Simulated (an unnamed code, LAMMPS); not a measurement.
# Which site? a vacancy of O in glassy 41CaO-59Al2O3 (mol %) (109 atoms), part 2 of 3

Aim: make a vacancy of O at several sites of glassy 41CaO-59Al2O3 (mol %) (109 atoms), relax each, and compare their energies.

unnamed code; Kohn-Sham DFT, PBE, PAW (set soft_2), plane waves.

The cell: 12 Ca, 34 Al and 63 O. The quench rate of 10 K/ps far exceeds what a furnace or splat quench reaches. The starting topology of bonds comes from the classical model. The Brillouin zone is sampled at Γ only, in a cell whose shortest periodic width is 11 Å.

So far. Step 2 (Single point at the start): The r.m.s. force at the start is 1.1 eV/Å. Step 3 (Relaxation): The relaxation converged after 10 steps, 7.94 eV below its start, with a largest force component of 0.028 eV/Å.

## (4) Single point at the relaxed geometry

The electronic structure is read at the final geometry, in a run of its own.

The input, input.yaml:

```yaml
crystal:
  lattice:
    - [10.76636, 0.0, 0.0]
    - [0.0, 10.76636, 0.0]
    - [0.0, 0.0, 10.76636]
  atoms:
    - { symbol: Ca, position: [0.50311, 0.48687, 0.85204] }
    - { symbol: Ca, position: [0.7522, 0.98894, 0.01526] }
    - { symbol: Ca, position: [0.39729, 0.41637, 0.56179] }
    - { symbol: Ca, position: [0.65944, 0.23058, 0.75265] }
    - { symbol: Ca, position: [0.22533, 0.82529, 0.49341] }
    - { symbol: Ca, position: [0.84193, 0.73752, 0.51234] }
    [... 97 atom lines left out ...]
    - { symbol: O, position: [0.32141, 0.69702, 0.13986] }
    - { symbol: O, position: [0.21573, 0.30338, 0.96173] }
    - { symbol: O, position: [0.02016, 0.86282, 0.50356] }
    - { symbol: O, position: [0.9354, 0.13678, 0.62242] }
    - { symbol: O, position: [0.19287, 0.47487, 0.55962] }
    - { symbol: O, position: [0.66647, 0.80266, 0.40487] }
kpoints:
  mp_grid: { grid: [1, 1, 1] }
hamiltonian:
  xc: pbe
scf:
  occupations: { method: fermi_dirac, width: 0.025 }
output:
  forces: true
  stress: true
  populations: true
  dos:
    method: { smearing: { sigma: 0.15 } }
    de: 0.1
    projected: { site_lists: { Al: [Al], Ca: [Ca], O: [O] } }
  eigenvalues: true
  write_density: true
  write_potential: true
  volumetric_format: npy
  elf: true
```

Run with:

```bash
$ dft run input.yaml --threads 4 --pin off --max-ram 8192MiB --backend cpu --events-out ev --progress --plain --runs-dir out
```

Numbers of over 12 decimals in the logs are rounded to 6 here.

The program printed:

```text
[...]
Crystal: 109 atoms, lattice volume = 1247.977 Å³
Basis set: ecut = 420 eV, 24303 PW (Γ), exchange–correlation on 144×144×144 points (8 copies of the dense FFT grid, shifted against one another)
Bands: 409, of which v1, the nominal top of the filled ones, is band 300 counted from 1 (299 counted from 0)
Symmetry: 1 space group operations
[...]
k-points: 1
[...]
SCF iter   1: F=—  HF=-75984.852878 eV  |F-HF|=—  |Δ(HF+E_count)|=         —  Δρ=2.19e-3  dr2=9.98e-2  ethr=1.77e-3  ⟨swp⟩=6.0  Hψ=1771  notcnv=0  defer=96
[...]
SCF iter   9: F=-75984.837590 eV  HF=-75984.837590 eV  |F-HF|=1.97e-8  |Δ(HF+E_count)|=   7.66e-8  Δρ=1.43e-6  dr2=2.52e-8  ethr=1.67e-11  ⟨swp⟩=17.0  Hψ=3622  notcnv=0
SCF 1 converged in 9 iterations: F = -75984.837590 eV  dr2 = 2.52e-8
[...]
SCF converged after 9 iterations
Free energy (F): -75984.837590 eV
[...]
Internal energy: -75984.837590 eV  (E = F + TS)
E sigma→0 (E₀):  -75984.837590 eV
Fermi energy:    7.997596 eV
[...]
--- Forces (eV/Å), atoms counted from 1 ---
  atom   1  Ca     0.00471021     0.00008875     0.01030892
  atom   2  Ca     0.00895742     0.00396887     0.00865273
  atom   3  Ca     0.00335902    -0.01086979    -0.00169793
  atom   4  Ca     0.00176787     0.01449110    -0.00033197
  atom   5  Ca    -0.00053854     0.00239212     0.00907547
  atom   6  Ca    -0.01086310    -0.00212613    -0.01093017
  atom   7  Ca    -0.00768493     0.00642305     0.00573823
  atom   8  Ca     0.00572029    -0.01168076    -0.00453880
  atom   9  Ca     0.00935363     0.00348325     0.02013142
  atom  10  Ca     0.00134500     0.00650628     0.00268088
  atom  11  Ca     0.01053571     0.00595749    -0.01638229
  atom  12  Ca     0.00771101    -0.00141737    -0.01128844
  atom  13  Al    -0.00395537     0.01254900     0.00244139
  atom  14  Al    -0.00613404     0.00192194     0.00773079
[...]
atom 108  O      0.00086852     0.00227736     0.00132748
  atom 109  O     -0.00426036     0.01008067     0.00609462
  max |Σ_I F_I| component: 3.05e-4 eV/Å
--- Stress (GPa, compression-positive) ---
        3.739909      -0.705436      -1.038802
       -0.705434       6.457960       0.310403
       -1.038791       0.310392       5.733811
  P = ⅓ Tr σ = 5.3106 GPa (53.106 kbar)
--- Band table (eV) ---
[...]
--- Löwdin populations: 109 sites ---
  site symbol       q [e]
     0     Ca      8.2111
     1     Ca      8.2030
     2     Ca      8.1745
[...]
108      O      6.8986
  spilling = 0.010953 (of n_electrons = 600.000000)
```

The job ended after 26 s (4 threads of Arm Neoverse V1, shared host; peak memory 1.7 GiB; 100 s of CPU time).

Read from the output:

| Item | Value |
| --- | --- |
| free energy | -75984.8376 eV |
| free energy per atom | -697.1086 eV/atom |
| SCF cycles | 9 |
| pressure | 5.311 GPa |
| r.m.s. force component | 0.00672 eV/Å |
| longest force | 0.03194 eV/Å |
| Fermi energy | 7.998 eV |
| gap (highest filled to lowest empty level) | 3.795 eV |
| spilling of the projection | 0.01095 |

Löwdin charges by element and coordination (they lack the spilled electrons, 0.060 e an atom on average):

```tsv
element	coordination	atoms	mean charge (e)	spread	least	most
Al	all	34	1.26	0.051	1.16	1.38
Al	4	21	1.28	0.0478	1.19	1.38
Al	5	11	1.23	0.0424	1.16	1.30
Al	6	2	1.21	0.0398	1.17	1.25
Ca	all	12	1.81	0.0146	1.78	1.83
Ca	5	2	1.79	0.006	1.78	1.79
Ca	6	7	1.81	0.0144	1.79	1.83
Ca	7	3	1.81	0.0078	1.80	1.82
O	all	63	-0.919	0.0801	-1.13	-0.818
O	3	32	-0.881	0.0458	-0.946	-0.818
O	4	27	-0.960	0.0937	-1.13	-0.818
O	5	4	-0.945	0.037	-0.997	-0.907
```

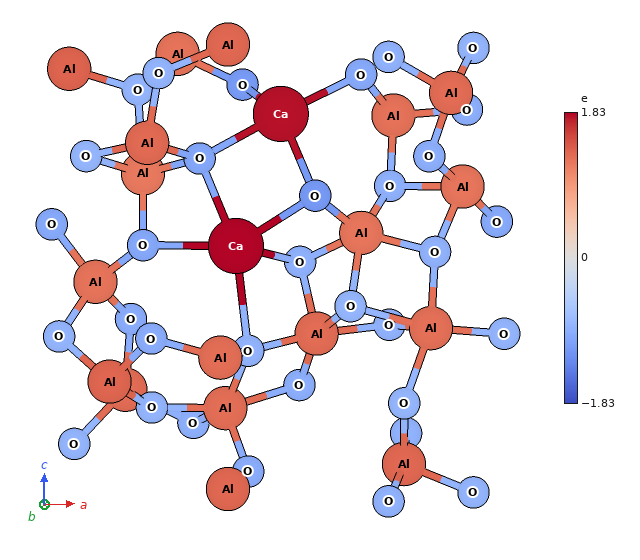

Atoms coloured by Löwdin charge. Drawn is a slice 4 Å thick, seen along the normal of the ac plane.

Density of states as counts of states in windows of 1 eV (from the Fermi level), total and the larger projections:

```tsv
from (eV)	to (eV)	total	O p	Al p
-10	-9	0.0	0.0	0.0
-9	-8	14.9	11.2	0.9
-8	-7	34.5	26.1	3.0
-7	-6	44.8	35.1	5.8
-6	-5	60.6	50.5	6.4
-5	-4	74.5	66.6	4.1
-4	-3	88.3	82.7	2.1
-3	-2	57.0	54.3	0.8
-2	-1	3.2	3.1	0.0
-1	1	0.0	0.0	0.0
1	2	1.8	0.0	0.1
2	3	0.2	0.0	0.0
3	4	17.9	1.8	3.9
4	5	45.3	3.4	9.8
```

Between -26 and -10 eV lie 198 more states.

The stored curve holds about 576 of the 600 electrons; the rest, give or take the few that broadening carries across the Fermi level, lie in deeper levels below its range.

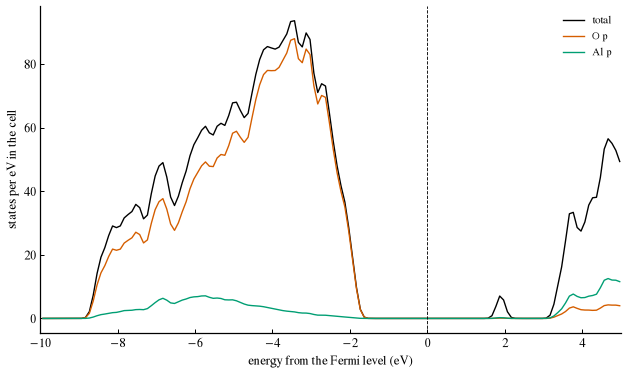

Total and projected density of states, with the broadening of the input.

The levels nearest the highest filled one (over half full), pooled over k-points and spins:

```tsv
level less the highest filled one (eV)	occupation
-0.324	2
-0.245	2
-0.213	2
-0.196	2
-0.0786	2
0	2
3.80	0
5.29	0
5.43	0
5.53	0
5.59	0
5.60	0
```

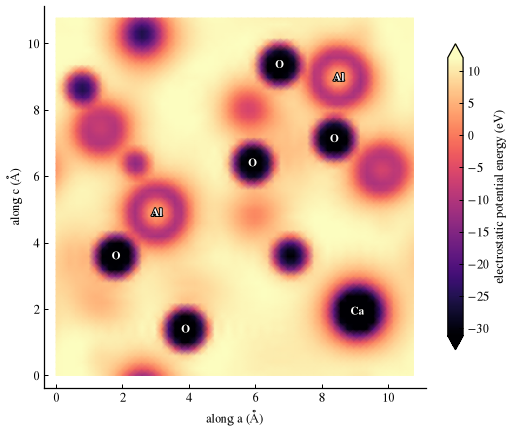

Electrostatic potential energy in the ac plane at fractional y = 0.218, with atoms of Ca and Al and O within 0.2 Å of it. With pseudopotentials it is smooth inside the atoms' cores, unlike the true potential. The map starts off the cell's origin, so that atoms lie inside it.

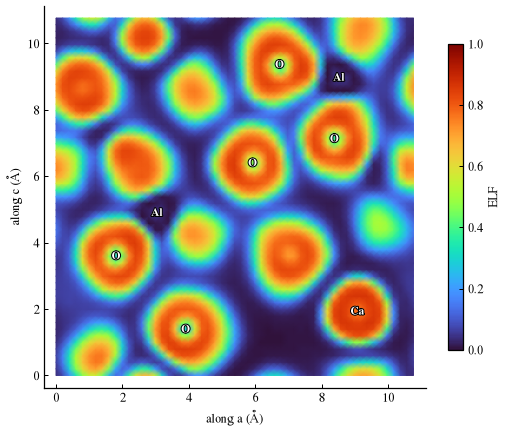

ELF in the ac plane at fractional y = 0.218, with atoms of Ca and Al and O within 0.2 Å of it. It is the smooth field of the valence electrons, not physical close to the nuclei. The map starts off the cell's origin, so that atoms lie inside it.

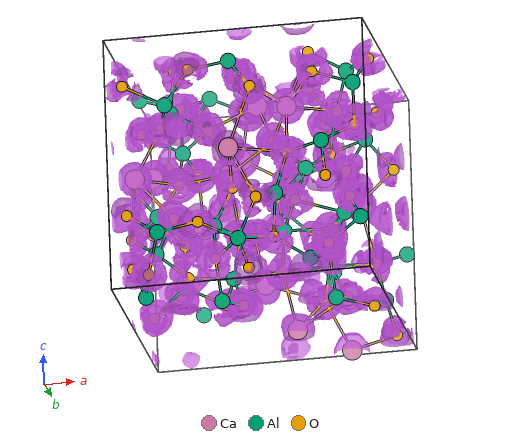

Surface of ELF = 0.81.

Filled and empty levels are parted by 3.80 eV (at Γ alone); a semilocal functional tends to put such gaps too low. In a disordered cell it changes from sample to sample, and tail or defect levels can set it. Mean Löwdin charges: Al +1.26, Ca +1.81, O -0.92 e (they miss 1.1 % of the electrons, so they add up to more than the cell's charge).

## (5) Vacancy of O, site O101

The site has 3 bonded neighbours (Al3) at 1.85 Å on average, by cutoffs that count no bonds between two metal atoms or like ions. The change is made in the relaxed cell and the atoms are relaxed again, with spin allowed.

The input, input.yaml:

```yaml
crystal:
  lattice:
    - [10.76636, 0.0, 0.0]
    - [0.0, 10.76636, 0.0]
    - [0.0, 0.0, 10.76636]
  atoms:
    [... atom lines 1 to 97 left out ...]
    - { symbol: O, position: [0.33975, 0.01027, 0.24323] }
    - { symbol: O, position: [0.47211, 0.25581, 0.90945] }
    - { symbol: O, position: [0.19922, 0.3013, 0.36483] }
    - { symbol: O, position: [0.84606, 0.43579, 0.54394] }
    - { symbol: O, position: [0.75375, 0.58202, 0.36791] }
    - { symbol: O, position: [0.32141, 0.69702, 0.13986] }
    - { symbol: O, position: [0.21573, 0.30338, 0.96173] }
    [... atom lines 105 to 108 left out ...]
magnetization:
  spin_polarized: true
kpoints:
  mp_grid: { grid: [1, 1, 1] }
hamiltonian:
  xc: pbe
scf:
  occupations: { method: fermi_dirac, width: 0.025 }
  lower_state_search: "off"
output:
  forces: true
  eigenvalues: true
relax:
  f_tol: 0.05
  max_steps: 90
```

The program printed:

```text
[...]
Crystal: 108 atoms, lattice volume = 1247.977 Å³
Basis set: ecut = 420 eV, 24303 PW (Γ), exchange–correlation on 144×144×144 points (8 copies of the dense FFT grid, shifted against one another)
Bands: 406, of which v1, the nominal top of the filled ones, is band 297 counted from 1 (296 counted from 0)
Symmetry: 1 space group operations
[...]
k-points: 1
[...]
Starting moments: Σ|m| = 1.8 μB on 3 of 108 sites
[...]
SCF iter   1: F=—  HF=-75470.567006 eV  |F-HF|=—  |Δ(HF+E_count)|=         —  Δρ=4.61e-2 (↑4.57e-2 ↓4.61e-2)  dr2=1.82e2  dr2_m=6.92e-2  M=0.355 μB ∫|m|=1.115 μB  β_m=0.30  ethr=3.10e-3  ⟨swp⟩=8.0  Hψ=3740  notcnv=0  defer=157
[...]
spin=Collinear: Resta preconditioning applied to the charge; magnetization (m = ρ↑ − ρ↓) channel mixes plain (no charge-response kernel on spin).
SCF iter   2: F=—  HF=-75437.206347 eV  |F-HF|=—  |Δ(HF+E_count)|=    3.34e1  Δρ=2.73e-2 (↑2.73e-2 ↓2.73e-2)  dr2=7.18e1  dr2_m=5.00e-2  M=0.000 μB ∫|m|=0.306 μB  β_m=0.30  ethr=3.10e-3  ⟨swp⟩=3.0  Hψ=1844  notcnv=0  defer=196
[...]
SCF iter   6: F=—  HF=-75413.657997 eV  |F-HF|=—  |Δ(HF+E_count)|=   3.53e-2  Δρ=1.12e-3 (↑1.10e-3 ↓1.12e-3)  dr2=4.63e-2  dr2_m=3.41e-3  M=0.000 μB ∫|m|=0.109 μB  β_m=0.30  ethr=8.36e-5  ⟨swp⟩=4.5  Hψ=1535  notcnv=0  defer=205
[...]
spin-set hold released at iteration 6 (site moments contracting): the magnetisation degrees of freedom join the quasi-Newton model from the next iteration; the mixer history was flushed
SCF iter   7: F=—  HF=-75413.668933 eV  |F-HF|=—  |Δ(HF+E_count)|=   1.09e-2  Δρ=7.98e-4 (↑7.78e-4 ↓7.98e-4)  dr2=2.58e-2  dr2_m=1.85e-3  M=0.000 μB ∫|m|=0.084 μB  β_m=0.63  ethr=7.80e-6  ⟨swp⟩=2.0  Hψ=719  notcnv=0  defer=205
[...]
SCF iter  12: F=-75413.693611 eV  HF=-75413.693610 eV  |F-HF|=5.41e-7  |Δ(HF+E_count)|=   1.19e-5  Δρ=7.95e-6 (↑7.95e-6 ↓7.33e-6)  dr2=2.57e-6  dr2_m=1.18e-7  M=0.000 μB ∫|m|=0.001 μB  ethr=3.58e-9  ⟨swp⟩=3.0  Hψ=2604  notcnv=0
WARN: the starting moments were not kept: the SCF closed with an absolute magnetisation of 5.6e-4 μB, where they sum to 1.8 μB in size (3 sites). That is at most 0.1 of that sum. Measured as dr2_m measures the in/out step, that magnetisation stands 1.6e-8 eV from none, [...]
SCF 1 converged in 12 iterations: F = -75413.693611 eV  dr2 = 2.57e-6
[...]
relax step   1: F+E_penalty+E_count = -75413.69361062 eV  Δ(F+E_penalty+E_count) = +0.000e0 eV  max|allowed force component| = 1.263e0 eV/Å  Δτ_max = 0.0000 Å  (12 SCF iters, dr2 threshold 6.25e-5 eV, accepted)
[...]
relax step   2: F+E_penalty+E_count = -75413.84609990 eV  Δ(F+E_penalty+E_count) = -1.525e-1 eV  max|allowed force component| = 5.534e-1 eV/Å  Δτ_max = 0.1136 Å  (5 SCF iters, dr2 threshold 9.97e-5 eV, accepted)
[...]
relax step   3: F+E_penalty+E_count = -75413.91265561 eV  Δ(F+E_penalty+E_count) = -6.656e-2 eV  max|allowed force component| = 2.824e-1 eV/Å  Δτ_max = 0.0224 Å  (5 SCF iters, dr2 threshold 1.91e-5 eV, accepted)
[...]
relax step   4: F+E_penalty+E_count = -75413.95202740 eV  Δ(F+E_penalty+E_count) = -3.937e-2 eV  max|allowed force component| = 1.723e-1 eV/Å  Δτ_max = 0.0427 Å  (5 SCF iters, dr2 threshold 1.53e-5 eV, accepted)
[...]
relax step   5: F+E_penalty+E_count = -75413.71426502 eV  Δ(F+E_penalty+E_count) = +2.378e-1 eV  max|allowed force component| = 5.176e-1 eV/Å  Δτ_max = 0.2000 Å  (8 SCF iters, dr2 threshold 7.73e-6 eV, rejected (line search))
[...]
relax step   6: F+E_penalty+E_count = -75413.96770714 eV  Δ(F+E_penalty+E_count) = -1.568e-2 eV  max|allowed force component| = 4.866e-2 eV/Å  Δτ_max = 0.0620 Å  (10 SCF iters, accepted)
SCF converged after 10 iterations
Magnetization: 0.0000 μB (297.0000 up, 297.0000 down)
Absolute magnetization: 0.0000 μB (∫|ρ↑−ρ↓|, with the PAW one-centre terms)
[...]
Per-site moments (μB) at R_I (Å): [(-5.60947372990671e-10, 0.931056), (4.2341860911338404e-9, 0.924877), (2.0641552741882505e-10, 0.936852), (-4.041256919014283e-9, 0.906682), (6.581040662192164e-9, 0.885873), [...]
Free energy (F): -75413.967707 eV
[...]
Internal energy: -75413.967707 eV  (E = F + TS)
E sigma→0 (E₀):  -75413.967707 eV
Fermi energy:    8.568209 eV
[...]
--- Forces (eV/Å), atoms counted from 1 ---
  atom   1  Ca     0.01259714    -0.00757509    -0.01398046
  atom   2  Ca    -0.00482730    -0.03103038     0.00447688
  atom   3  Ca    -0.00108663    -0.01383805    -0.00784080
  atom   4  Ca    -0.00945715    -0.00106607    -0.00570908
  atom   5  Ca     0.02331958    -0.01769487    -0.00350118
  atom   6  Ca    -0.01861580    -0.01823785     0.02098231
  atom   7  Ca     0.00844967    -0.00714002    -0.00038935
  atom   8  Ca     0.02462905     0.00536335     0.01717406
  atom   9  Ca    -0.00094906    -0.00375454     0.00397331
  atom  10  Ca     0.03210162     0.02306700    -0.00803356
  atom  11  Ca     0.01817744    -0.00550846     0.00870338
  atom  12  Ca    -0.01052404    -0.00680014     0.00222101
  atom  13  Al     0.02400924    -0.00143444     0.00424386
  atom  14  Al    -0.01030348     0.00212963     0.00149196
[...]
atom 107  O      0.00591411     0.01679450     0.00021537
  atom 108  O      0.02798380     0.01080722     0.00935111
  max |Σ_I F_I| component: 1.75e-4 eV/Å
--- Band table (eV) ---
[...]
--- Relaxed structure (6 steps of the walk, 5 accepted, 0 SCFs on fresh bases) ---
  F+E_penalty+E_count = -75413.96770714 eV   max|allowed force component| = 4.866e-2 eV/Å
  atoms:
    - { symbol: Ca, position: [0.504032, 0.485857, 0.852605] }
    - { symbol: Ca, position: [0.750886, 0.988825, 0.016876] }
    - { symbol: Ca, position: [0.397693, 0.415411, 0.562190] }
    - { symbol: Ca, position: [0.661292, 0.228097, 0.747384] }
[...]
- { symbol: O, position: [0.665190, 0.801906, 0.405034] }
```

The job ended after 3.7 min (4 threads; peak memory 2.8 GiB).

The program notes that starting moments were not kept.

The relaxation converged after 6 steps, 0.274 eV below its start, with a largest force component of 0.049 eV/Å.

The surroundings of the place of the removed atom, after relaxation: 12 atoms, nearest first, with positions taken from that point. Atoms keep their numbers of the cell before the removal, where the removed atom was number 101.

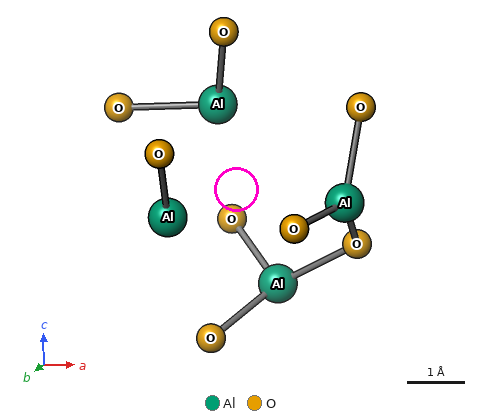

The atoms of the table, within 2.9 Å (arrows a, b, c point along x, y, z); some may hide others. A ring marks the centre wherever it is empty.

```tsv
atom	x	y	z	distance (Å)	bonds
Al34	-1.38	-0.59	-0.63	1.63	3
Al39	-0.22	0.48	1.60	1.69	3
Al27	1.72	-1.10	-0.37	2.07	4
O85	2.30	0.57	-0.82	2.51	3
Al42	1.12	1.79	-1.36	2.51	4
O83	0.55	-2.26	-1.07	2.56	4
O106	1.95	-1.49	1.28	2.77	4
O89	0.51	2.72	-0.05	2.77	3
O94	-0.19	1.36	-2.44	2.80	3
O81	-1.81	1.41	1.66	2.83	4
O69	-0.42	-1.00	2.66	2.87	4
O109	-1.86	-2.19	0.23	2.88	5
```

The column of bonds counts only the pairs O-Al within 2.33 Å, O-Ca within 3.08 Å; other neighbours, such as metal atoms beside each other in a compound, aren't counted, and periodic images can show an atom twice.

The largest move is 0.15 Å, by Al34.

[end of part 2 of 3]

[Logs are printed without paths, hosts, clocks, repeated set-up lines and the standing remarks that a program may print on its own settings, such as how far it seeks lower states.]

[Hosts, paths, dates, database ids (printed as entryN), source tags and the programs' standing remarks are cut or masked in the printed files.]
